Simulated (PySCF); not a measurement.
**GeHClO: EPR calculation**

- system: GeHClO, multiplicity 3, SMILES [OH][Ge][Cl]
- method: UKS B3LYP, IGLO-III on Cl O, def2-TZVP-core on Ge, pcH-1 on H, non-relativistic, mean-field spin-orbit, GIAO (PySCF 2.14.0)

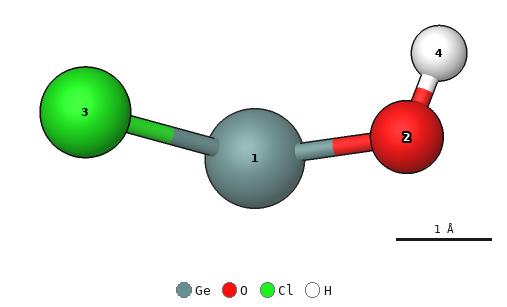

**Figure 1.** The structure as given in the input (ball-and-stick view, seen at a tilt; atoms are numbered from 1 in the order of the input). Sticks mark near contacts. Bond lengths as drawn: Cl–Ge 2.18 Å, Ge–O 1.80 Å and H–O 0.97 Å.

## Input file
```
{"job": {"kind": "epr"}, "charge": 0, "multiplicity": 3}
Ge     0.433201     0.770371    -0.094991
O     -1.093158     0.004096     0.459425
Cl     2.250300    -0.438632    -0.073590
H     -1.562541    -0.365967    -0.301051
```

The first line tells a small driver script what to run in PySCF; the rest is the geometry in Å.

Launch command:
```bash
OMP_NUM_THREADS=1 python <driver script> task.json out
```

## Log
```
UKS, coarse grid
  cycle   1  E = -2612.92579558  |g| = 1.44e+00
  cycle   2  E = -2611.86952446  |g| = 1.84e+00
  cycle   3  E = -2612.85415251  |g| = 8.31e-01
  cycle   4  E = -2613.10750637  |g| = 2.13e-01
  cycle   5  E = -2613.11577428  |g| = 1.03e-01
  cycle   6  E = -2613.11962254  |g| = 2.63e-02
  cycle   7  E = -2613.11998404  |g| = 7.71e-03
  cycle   8  E = -2613.12001592  |g| = 1.81e-03
  cycle   9  E = -2613.12001958  |g| = 7.90e-04
UKS, final grid
  cycle   1  E = -2613.12005500  |g| = 9.53e-04
  cycle   2  E = -2613.12005403  |g| = 1.90e-03
  cycle   3  E = -2613.12005545  |g| = 2.46e-04
  cycle   4  E = -2613.12005548  |g| = 6.31e-05
  cycle   5  E = -2613.12005549  |g| = 4.72e-05
  cycle   6  E = -2613.12005549  |g| = 1.11e-05
E = -2613.12005549 Eh   <S^2> = 2.0042 (exact 2.0000)
g shifts (ppm)      1          2          3
  rmc          -221       -221       -221
  gc             41         26         -6
  oz_so      -24228      -3627       6008
  total      -24407      -3821       5781
hyperfine (MHz)  atom isotope    a_iso     a_fc   dipolar eigenvalues
    0  73Ge    -285.68    -290.35    -37.54      7.71     29.83
    1   17O     -24.96     -24.58    -35.95     13.72     22.24
    2  35Cl      15.50      13.61    -31.20    -10.04     41.24
    3    1H      13.30      13.26    -12.01     -2.92     14.93
zero-field splitting (cm-1)  D = -5.7756  E = -1.3427  (spin-spin -0.1451, spin-orbit -5.8685)
```

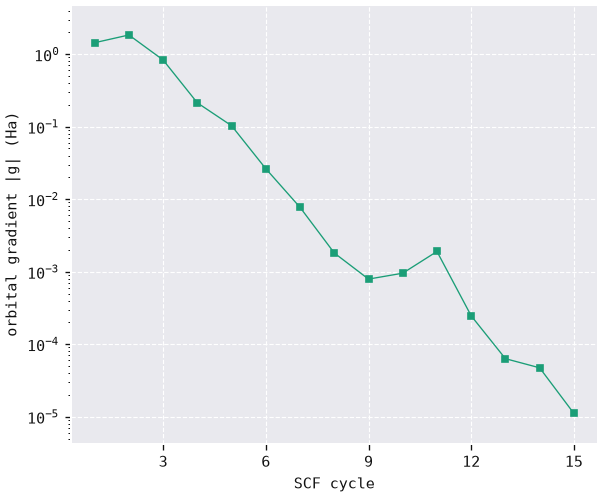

**Figure 2.** Convergence of the self-consistent field: orbital gradient |g| against the SCF cycle. All cycles printed in the log are drawn one after another.

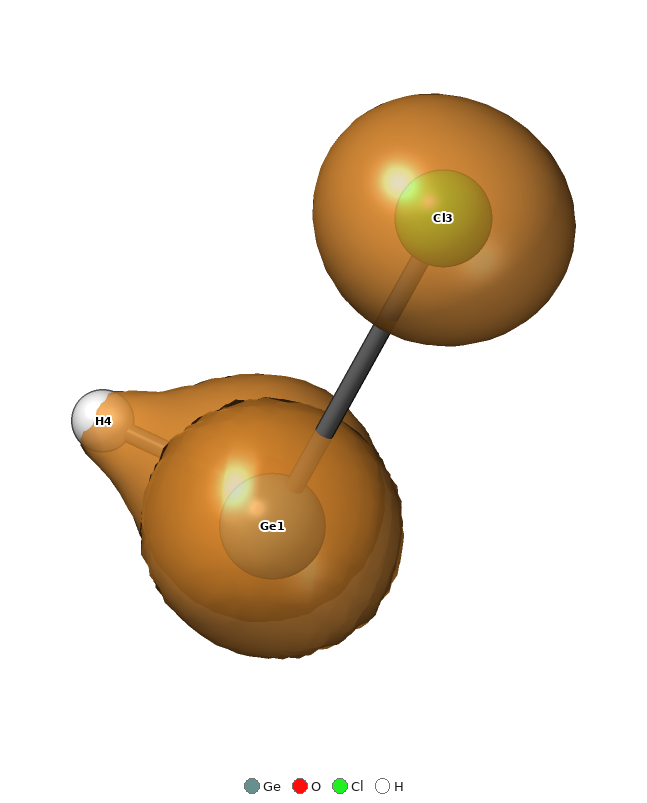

**Figure 3.** Isosurface of the total electron density at 1.5 e/Å³ (orange), seen at an oblique angle. At this value the surface falls into three separate pieces. It is pinched off along the Ge–O (1.80 Å) and Ge–Cl (2.18 Å) contacts. On the grid the lowest density along these lines, outside the cores, is 0.92 e/Å³ (Ge–O, 1.80 Å), 0.64 e/Å³ (Ge–Cl, 2.18 Å) and 2.4 e/Å³ (O–H, 0.97 Å).

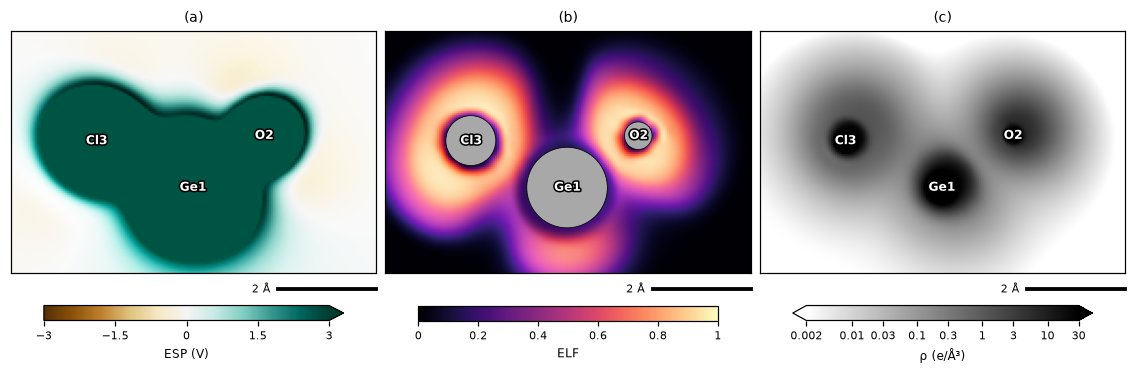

**Figure 4.** (a) electrostatic potential; (b) electron localisation function; (c) electron density on the plane of atoms O2, Ge1 and Cl3. Grey discs, where drawn, cover atomic cores. Ge–O (1.80 Å): ρ is about 0.93 e/Å³ halfway; the ELF peaks at about 0.85 in the valence shell of O, 0.6 Å from its nucleus, and is about 0.35 at the midpoint.

## Results in brief

- outcome: converged
- total energy: −2613.120055 hartree
- ⟨S²⟩: 2.004
- isotropic g: 1.9948
- hardware: 1 CPU thread, shared host
- wall time: 98 s
- peak memory: 0.74 GiB

Hardware: one thread of Arm Neoverse N1. The machine was shared with other jobs.
